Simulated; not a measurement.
# Fe(100) with 4 thermally displaced layers, 2x2: scattering by thermal displacements, part 3 of 3

How much do lattice vibrations at 300 K scatter the electrons of Fe? Layers with random displacements are laid between perfect leads, and the resistance is followed against their length.

unnamed code; plane-wave DFT, PBE, PAW files, collinear spin; ballistic transport by layer matching (Landauer), zero bias; PAW set soft_1.

So far. Step 3 (With 8 displaced layers): Nearest the Fermi level spin up passes 6.30 of 7.97 channels of the lower lead and spin down 2.89 of 3.59.

**4. With 12 displaced layers**

System of this step: Fe(100) with 12 thermally displaced layers, 2x2. The cell holds 88 atoms: 88 Fe. Its edges and angles: a = 5.733 Å, b = 5.733 Å, c = 31.531 Å, α = 90.0°, β = 90.0°, γ = 90.0°. It derives from Fe. Regions: lead, 40 atoms (40 Fe); scattering region, 48 atoms (48 Fe). The structure is stacked along c, and the current runs across the ab planes.

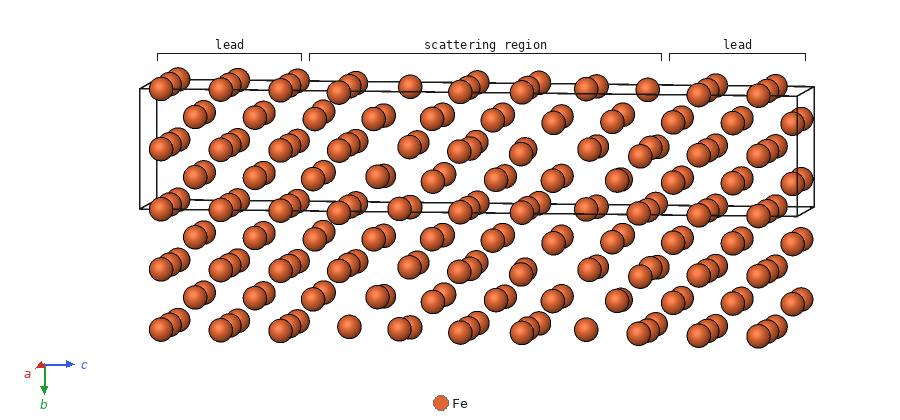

The cell of this step (iron orange). 1×2×1 cells are drawn. Some periodic images of atoms are drawn too.

The input, input.yaml:

```yaml
crystal:
  lattice:
    - [5.733, 0.0, 0.0]
    - [0.0, 5.733, 0.0]
    - [0.0, 0.0, 31.5315]
  atoms:
    - { symbol: Fe, position: [0.0, 0.0, 0.0227272727], spin: 3.0 }
    - { symbol: Fe, position: [0.0, 0.5, 0.0227272727], spin: 3.0 }
    - { symbol: Fe, position: [0.5, 0.0, 0.0227272727], spin: 3.0 }
    - { symbol: Fe, position: [0.5, 0.5, 0.0227272727], spin: 3.0 }
    - { symbol: Fe, position: [0.25, 0.25, 0.0681818182], spin: 3.0 }
    - { symbol: Fe, position: [0.25, 0.75, 0.0681818182], spin: 3.0 }
    - { symbol: Fe, position: [0.75, 0.25, 0.0681818182], spin: 3.0 }
    - { symbol: Fe, position: [0.75, 0.75, 0.0681818182], spin: 3.0 }
    - { symbol: Fe, position: [0.0, 0.0, 0.1136363636], spin: 3.0 }
    - { symbol: Fe, position: [0.0, 0.5, 0.1136363636], spin: 3.0 }
    - { symbol: Fe, position: [0.5, 0.0, 0.1136363636], spin: 3.0 }
    - { symbol: Fe, position: [0.5, 0.5, 0.1136363636], spin: 3.0 }
    - { symbol: Fe, position: [0.25, 0.25, 0.1590909091], spin: 3.0 }
    - { symbol: Fe, position: [0.25, 0.75, 0.1590909091], spin: 3.0 }
    - { symbol: Fe, position: [0.75, 0.25, 0.1590909091], spin: 3.0 }
    - { symbol: Fe, position: [0.75, 0.75, 0.1590909091], spin: 3.0 }
    - { symbol: Fe, position: [0.0, 0.0, 0.2045454545], spin: 3.0 }
    - { symbol: Fe, position: [0.0, 0.5, 0.2045454545], spin: 3.0 }
    - { symbol: Fe, position: [0.5, 0.0, 0.2045454545], spin: 3.0 }
    - { symbol: Fe, position: [0.5, 0.5, 0.2045454545], spin: 3.0 }
    - { symbol: Fe, position: [0.2273307214, 0.2361861176, 0.2494078295], spin: 3.0 }
    - { symbol: Fe, position: [0.2488372662, 0.7375230077, 0.2506405016], spin: 3.0 }
    - { symbol: Fe, position: [0.7613124304, 0.2548336849, 0.2504374862], spin: 3.0 }
    - { symbol: Fe, position: [0.7588758391, 0.7543342699, 0.2477741107], spin: 3.0 }
    - { symbol: Fe, position: [0.9978292228, 0.0138385522, 0.2932382006], spin: 3.0 }
    - { symbol: Fe, position: [0.0006676063, 0.4958299427, 0.2937048075], spin: 3.0 }
    - { symbol: Fe, position: [0.4891599282, 0.0010825964, 0.2960689919], spin: 3.0 }
    - { symbol: Fe, position: [0.5033116096, 0.4845034244, 0.2948919454], spin: 3.0 }
    - { symbol: Fe, position: [0.2537049122, 0.2601464931, 0.3422194461], spin: 3.0 }
    - { symbol: Fe, position: [0.2589120804, 0.7617574988, 0.3425144697], spin: 3.0 }
    - { symbol: Fe, position: [0.7412638483, 0.2506219959, 0.3395195689], spin: 3.0 }
    - { symbol: Fe, position: [0.7244788569, 0.7319866997, 0.344979265], spin: 3.0 }
    - { symbol: Fe, position: [0.9880264701, 0.9759724305, 0.3852240798], spin: 3.0 }
    - { symbol: Fe, position: [0.0162922518, 0.4995182093, 0.3871587703], spin: 3.0 }
    - { symbol: Fe, position: [0.4971031389, 0.9991080737, 0.388831649], spin: 3.0 }
    - { symbol: Fe, position: [0.5085302706, 0.4990756826, 0.3881009222], spin: 3.0 }
    - { symbol: Fe, position: [0.2615145563, 0.2476513008, 0.4323442337], spin: 3.0 }
    - { symbol: Fe, position: [0.2527233325, 0.7428381837, 0.4340606242], spin: 3.0 }
    - { symbol: Fe, position: [0.748209786, 0.2433614383, 0.4285529607], spin: 3.0 }
    - { symbol: Fe, position: [0.7364392818, 0.7663472462, 0.4295968139], spin: 3.0 }
    - { symbol: Fe, position: [0.0046033363, 0.996065468, 0.4782690289], spin: 3.0 }
    - { symbol: Fe, position: [0.0064545357, 0.4916809205, 0.4767040401], spin: 3.0 }
    - { symbol: Fe, position: [0.5010647531, 0.0012275544, 0.477217177], spin: 3.0 }
    - { symbol: Fe, position: [0.4966428623, 0.506745082, 0.4798390482], spin: 3.0 }
    - { symbol: Fe, position: [0.2557923377, 0.2420682725, 0.5234987629], spin: 3.0 }
    - { symbol: Fe, position: [0.2506548245, 0.7549470574, 0.5263218756], spin: 3.0 }
    - { symbol: Fe, position: [0.7477071629, 0.2498767388, 0.5209997143], spin: 3.0 }
    - { symbol: Fe, position: [0.7469034734, 0.7439006831, 0.5258444806], spin: 3.0 }
    - { symbol: Fe, position: [0.0032575516, 0.993871024, 0.5719413115], spin: 3.0 }
    - { symbol: Fe, position: [0.9857669429, 0.5092297356, 0.5701619293], spin: 3.0 }
    - { symbol: Fe, position: [0.5061507111, 0.9972013547, 0.5679296973], spin: 3.0 }
    - { symbol: Fe, position: [0.4963193613, 0.5084239888, 0.5636440057], spin: 3.0 }
    - { symbol: Fe, position: [0.2445212569, 0.2516283147, 0.6125039861], spin: 3.0 }
    - { symbol: Fe, position: [0.230521731, 0.7473977181, 0.6121649513], spin: 3.0 }
    - { symbol: Fe, position: [0.7585760898, 0.2649753192, 0.6137715482], spin: 3.0 }
    - { symbol: Fe, position: [0.7292728745, 0.7478975091, 0.6118357381], spin: 3.0 }
    - { symbol: Fe, position: [0.0073088398, 0.0181265566, 0.6597094029], spin: 3.0 }
    - { symbol: Fe, position: [0.0218108111, 0.5162307812, 0.660448069], spin: 3.0 }
    - { symbol: Fe, position: [0.4907811245, 0.002238554, 0.6564815529], spin: 3.0 }
    - { symbol: Fe, position: [0.5123341492, 0.502558386, 0.6620113908], spin: 3.0 }
    - { symbol: Fe, position: [0.2545034373, 0.2306644003, 0.7060802086], spin: 3.0 }
    - { symbol: Fe, position: [0.2615147408, 0.7693885042, 0.7029364066], spin: 3.0 }
    - { symbol: Fe, position: [0.7416876426, 0.2522709245, 0.702775227], spin: 3.0 }
    - { symbol: Fe, position: [0.7368000971, 0.7397914776, 0.7098641351], spin: 3.0 }
    - { symbol: Fe, position: [0.9946480503, 0.9904512915, 0.7493535085], spin: 3.0 }
    - { symbol: Fe, position: [0.0012063574, 0.5149743112, 0.752046036], spin: 3.0 }
    - { symbol: Fe, position: [0.5095609224, 0.0015771045, 0.7505047974], spin: 3.0 }
    - { symbol: Fe, position: [0.4942538101, 0.4849513065, 0.7541684367], spin: 3.0 }
    - { symbol: Fe, position: [0.25, 0.25, 0.7954545455], spin: 3.0 }
    - { symbol: Fe, position: [0.25, 0.75, 0.7954545455], spin: 3.0 }
    - { symbol: Fe, position: [0.75, 0.25, 0.7954545455], spin: 3.0 }
    - { symbol: Fe, position: [0.75, 0.75, 0.7954545455], spin: 3.0 }
    - { symbol: Fe, position: [0.0, 0.0, 0.8409090909], spin: 3.0 }
    - { symbol: Fe, position: [0.0, 0.5, 0.8409090909], spin: 3.0 }
    - { symbol: Fe, position: [0.5, 0.0, 0.8409090909], spin: 3.0 }
    - { symbol: Fe, position: [0.5, 0.5, 0.8409090909], spin: 3.0 }
    - { symbol: Fe, position: [0.25, 0.25, 0.8863636364], spin: 3.0 }
    - { symbol: Fe, position: [0.25, 0.75, 0.8863636364], spin: 3.0 }
    - { symbol: Fe, position: [0.75, 0.25, 0.8863636364], spin: 3.0 }
    - { symbol: Fe, position: [0.75, 0.75, 0.8863636364], spin: 3.0 }
    - { symbol: Fe, position: [0.0, 0.0, 0.9318181818], spin: 3.0 }
    - { symbol: Fe, position: [0.0, 0.5, 0.9318181818], spin: 3.0 }
    - { symbol: Fe, position: [0.5, 0.0, 0.9318181818], spin: 3.0 }
    - { symbol: Fe, position: [0.5, 0.5, 0.9318181818], spin: 3.0 }
    - { symbol: Fe, position: [0.25, 0.25, 0.9772727273], spin: 3.0 }
    - { symbol: Fe, position: [0.25, 0.75, 0.9772727273], spin: 3.0 }
    - { symbol: Fe, position: [0.75, 0.25, 0.9772727273], spin: 3.0 }
    - { symbol: Fe, position: [0.75, 0.75, 0.9772727273], spin: 3.0 }
magnetization:
  spin_polarized: true
kpoints:
  mp_grid: { grid: [4, 4, 1] }
hamiltonian:
  xc: pbe
  pseudopotentials: { kind: paw, paw: { folder: soft_1 } }
scf:
  occupations: { method: fermi_dirac, width: 0.1 }
output:
  transmission: { leads: [[0, 4]], kmesh: [8, 8], e_range: [-0.05, 0.05], de: 0.05 }
  write_potential: true
  write_density: true
  volumetric_format: npy
```

The run is started by

```
$ dft run input.yaml --threads 4 --pin off --max-ram 15360MiB --backend cpu --events-out ev --progress --plain --runs-dir out
```

Numbers of over 12 decimals in the logs are rounded to 6 here.

Output:

```text
[...]
Crystal: 88 atoms, lattice volume = 1036.355 Å³
Basis set: ecut = 420 eV, 20349 PW (Γ)
Bands: 1004, of which v1, the nominal top of the filled ones, is band 704 counted from 1 (703 counted from 0)
Symmetry: 1 space group operations
[...]
k-points: 10 of 16 (time reversal used)
[...]
Starting moments: Σ|m| = 264 μB on 88 of 88 sites
[...]
iter 1 solved again at ethr=1.91e-3 eV; its pass at ethr=3.10e-3 eV (dr2=2.69e1 eV) is discarded
[...]
SCF iter   2: F=—  HF=-394270.312703 eV  |F-HF|=—  |Δ(HF+E_count)|=    6.72e0  Δρ=4.27e-2 (↑4.27e-2 ↓3.16e-2)  dr2=1.29e1  dr2_m=1.04e1  M=212.214 μB ∫|m|=215.741 μB  β_m=0.30  ethr=1.91e-3  ⟨swp⟩=2.5  Hψ=23469  notcnv=0  defer=2289
spin-set hold released at iteration 2 (site moments show no strong build): the magnetisation degrees of freedom join the quasi-Newton model from the next iteration; the mixer history was kept
SCF iter   3: F=—  HF=-394274.900344 eV  |F-HF|=—  |Δ(HF+E_count)|=    4.59e0  Δρ=3.06e-2 (↑2.98e-2 ↓3.06e-2)  dr2=1.74e1  dr2_m=6.09e0  M=209.649 μB ∫|m|=214.782 μB  β_m=0.08  ethr=9.17e-4  ⟨swp⟩=2.4  Hψ=25585  notcnv=0  defer=2908
[...]
SCF iter  31: F=-394280.746289 eV  HF=-394280.746289 eV  |F-HF|=9.67e-8  |Δ(HF+E_count)|=   1.76e-8  Δρ=1.59e-6 (↑1.16e-6 ↓1.59e-6)  dr2=9.85e-8  dr2_m=2.66e-9  M=194.360 μB ∫|m|=205.633 μB  ethr=7.10e-12  ⟨swp⟩=1.0  Hψ=42597  notcnv=0
SCF 1 converged in 31 iterations: F = -394280.746289 eV  dr2 = 9.85e-8
[...]
transmission: 272 of 2720 steps passed
transmission: 544 of 2720 steps passed
[...]
transmission: 2720 of 2720 steps passed
[...]
SCF converged after 31 iterations
Magnetization: 194.3603 μB (801.1802 up, 606.8198 down)
Absolute magnetization: 205.6485 μB (∫|ρ↑−ρ↓|, with the PAW one-centre terms)
[...]
Per-site moments (μB) at R_I (Å): [(2.267300, 1.024016), (2.267610, 1.024016), (2.268743, 1.024016), (2.270781, 1.024016), (2.269489, 1.024016), (2.271239, 1.024016), (2.270375, 1.024016), (2.272208, 1.024016), (2.266655, 1.024016), (2.267417, 1.024016), (2.281240, 1.024016), (2.281904, 1.024016), (2.265269, 1.024016), (2.278379, 1.024016), (2.269883, 1.024016), (2.282734, 1.024016), (2.150814, 0.970301), (2.185779,  [...]
Free energy (F): -394280.746289 eV
[...]
Internal energy: -394277.927212 eV  (E = F + TS)
E sigma→0 (E₀):  -394279.336751 eV
Entropy (-TS):   -2.819077 eV (-32.035 meV/atom)
Fermi energy:    17.637543 eV
[...]
--- Band table (eV; the first three rows and the last of 20) ---
  k-point 0 ↑: bands = [... 700 lower, 16.7054, 16.7083, 16.7150, 16.7165, 16.7193, 16.7199, 16.7250, 16.7278, ... 296 higher]
  k-point 1 ↑: bands = [... 700 lower, 16.6712, 16.6839, 16.6866, 16.6895, 16.6969, 16.7014, 16.7084, 16.7123, ... 296 higher]
  k-point 2 ↑: bands = [... 700 lower, 16.6528, 16.6548, 16.6568, 16.6640, 16.6643, 16.6688, 16.6728, 16.6772, ... 296 higher]
  k-point 9 ↓: bands = [... 700 lower, 19.1939, 19.1944, 19.2030, 19.2083, 19.2170, 19.2292, 19.2355, 19.2378, ... 296 higher]
--- Transmission ---
  basis      : 293 plane waves across, 40 finite elements along
  points     : 34, standing for a mesh of 8 x 8
[...]
channels       : 7.968750e0 up, 3.593750e0 down
[...]
junction   : crystal 0 to crystal 0, 1.43 to 30.10 Å
    transmission   : 5.606750e0 up, 2.554234e0 down
[...]
```

Wall time 1.5 h (4 threads of Intel Xeon Platinum 8259CL at 2.50GHz (Skylake/Cascade Lake), shared host); peak memory 11 GiB.

Numbers from this step:

| Item | Value |
| --- | --- |
| free energy | -394280.7463 eV |
| energy at zero smearing | -394279.3368 eV |
| Fermi energy | 17.64 eV |
| magnetization | 194.4 μB |
| absolute magnetization | 205.6 μB |
| transmission, spin up | 5.607 |
| transmission, spin down | 2.554 |
| step of the lead's potential | 6.1 meV |

Per spin. The transmission, zone mean by energy, zero at the Fermi level:

```
energy (eV)  T up  T down
    -0.0500  5.46    2.61
     0.0000  5.61    2.55
     0.0500  5.34    2.45
```

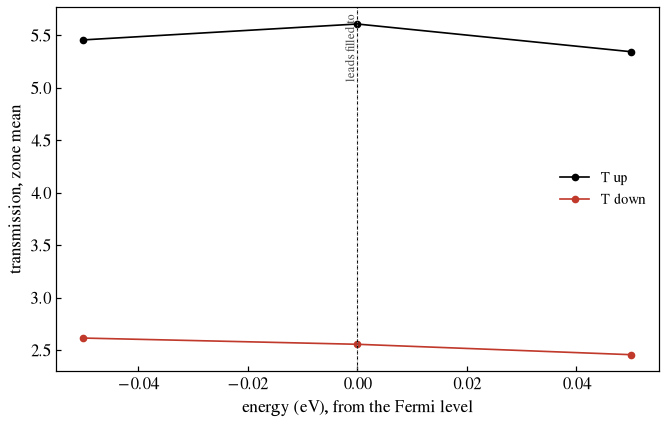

Transmission, zone mean, plotted against energy.

Nearest the Fermi level spin up passes 5.61 of 7.97 channels of the lower lead and spin down 2.55 of 3.59.

**5. Resistance against length**

This step: plane-wave DFT, PBE, PAW files, collinear spin; ballistic transport by layer matching (Landauer), zero bias; resistivity from the slope of the area resistance; PAW set soft_1.

Numbers from this step:

- resistivity: 20.11 µΩ cm
- intercept: -0.02885 fΩ m²
- scatter about the fit: 6.95e-4 fΩ m²

Resistance, by row:

```
run  length (Å)      T  channels N  RA (fΩ m²)  RA, spin up  RA, spin down
 n4       5.733  10.25       11.45     0.08693       0.1268         0.2767
 n8       11.47  9.001       11.44      0.2007       0.2951         0.6278
n12        17.2  8.009       11.44      0.3175        0.467         0.9918
```

Table of area resistance by length of the displaced region:

| length of the displaced region (Å) | area resistance (fΩ m²) |
| --- | --- |
| 5.73 | 0.0869 |
| 11.47 | 0.201 |
| 17.20 | 0.318 |

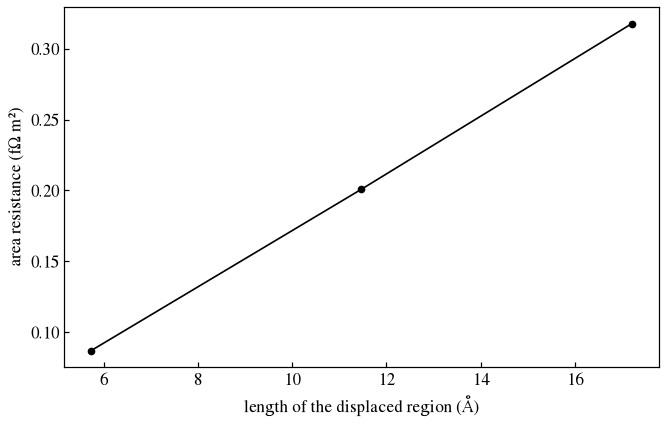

Area resistance against length of the displaced region.

The area resistance goes from 0.087 to 0.32 fΩ m² between 5.7 and 17.2 Å, a slope of 20 µΩ cm.

By hand from the end points: (0.3175 − 0.08693) fΩ m² / (17.20 − 5.73) Å = 20 µΩ cm, since 1 fΩ m² per Å is 1000 µΩ cm.

**6. Outcome**

* resistivity from the slope: 20.1 µΩ cm
* area resistance over 5.73 Å: 0.0869 fΩ m²
* area resistance over 11.5 Å: 0.201 fΩ m²
* area resistance over 17.2 Å: 0.318 fΩ m²

**Reading.** The slope gives 20 µΩ cm. The points scatter by 7.0e-4 fΩ m² about the line, with one random draw a length in a 2x2 cell, so the slope is a rough value. The mean square of the displacements drawn is 0.78, 0.91 and 1.0 of the nominal one at the three lengths; with each resistance scaled back by that, the slope is 17 µΩ cm, the value used below. Read with a model of isotropic scattering on a spherical Fermi surface and the lead's 1.3×10¹⁵ S/m², this slope means a mean free path near 35 Å; over these lengths the model's slope is 1.08 times its bulk resistivity, which would be 16 µΩ cm. Uncorrelated displacements put too much weight on short waves, which scatter strongly; with the sideways repeat of a small cell, one draw and three short lengths, the method is good to a factor of two or three. Spin disorder, a large part of this metal's resistivity when warm, is absent. The measured value is 9.98 µΩ cm (CRC Handbook of Chemistry and Physics, 84th ed., 2003, Electrical Resistivity of Pure Metals); the scaled slope is 1.7 times that and the corrected value 1.6: clearly high. One magnetic start was tried, and the two spins conduct in parallel without mixing. A lead's potential steps by up to 42 meV from period to period, which the log calls too much, so longer leads could move the result.

[Logs are printed without paths, hosts, clocks, repeated set-up lines and the standing remarks that a program may print on its own settings, such as how far it seeks lower states.]

[Hosts, paths, dates, database ids (printed as entryN), source tags and the programs' standing remarks are cut or masked in the printed files.]
